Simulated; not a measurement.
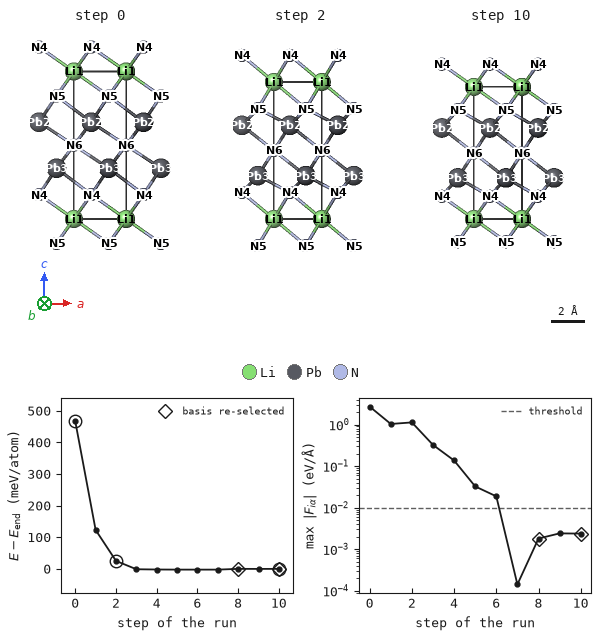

Frames of a relaxation of crystalline LiPb₂N₃ (built on the CaSm2S3-164 type type), marked on the history of the run. A ball-and-stick model of the cell of the calculation, seen along the b axis.

Method: DFT, PBEsol, plane waves, PAW. Settings: plane-wave cutoff 420 eV; k-point mesh 6 × 6 × 2; occupations fermi dirac; smearing width 0.03 eV; no spin polarisation; cell and atoms relaxed; force threshold 0.01 eV/Å; at most 120 steps.

> What happens along the run?

After 8 accepted moves (10 points after the start) the energy has fallen by 467 meV per atom. Largest force component: 2.7 eV/Å at the start, 0.0024 eV/Å at the end. The pressure goes from −14.10 to −0.01 GPa. The SCF was repeated twice at an unchanged geometry on a basis and grid sized afresh for the cell, which shifted the energy by 2.4 meV per atom at most. The largest moves relative to the cell, 0.26 Å, are those of Pb2 and Pb3. Pb3 goes along −c. By element the largest moves are Pb 0.26 Å, N 0.05 Å. Li stays in place. The volume changes by −23.9 %, with a = b 3.670 → 3.382 Å (−7.8 %), c 8.982 → 8.045 Å (−10.4 %). Near-neighbour distances that change, for instance: Pb2–N5 2.655 → 2.252 Å, Li1–N4 2.590 → 2.392 Å, Pb2–N6 2.540 → 2.474 Å. Bond angles that change, for instance: Pb3–N4–Pb3 87.4° → 97.3°, N5–Pb2–N5 87.4° → 97.3°, Pb2–N6–Pb2 92.5° → 86.2°. The space group stays P-3m1 (No. 164). Energy changes below include the shifts from bases selected anew. From step 0 to 2: Pb and N atoms move most (0.24 Å), volume −21.7 %, energy −441 meV per atom. From step 2 to 10: N atoms move most (0.18 Å), volume −2.8 %, energy −25.2 meV per atom.

The PBEsol relaxation behind this (6 atoms in its input) needed 15 s of wall time on 2 threads of Arm Neoverse V1, with a peak memory of 0.4 GiB. Command: `dft run input.yaml --threads 2 --pin off --max-ram 2211MiB --backend cpu --events-out ev --progress --plain --runs-dir out`. The host was shared with other jobs. The program was a development build.
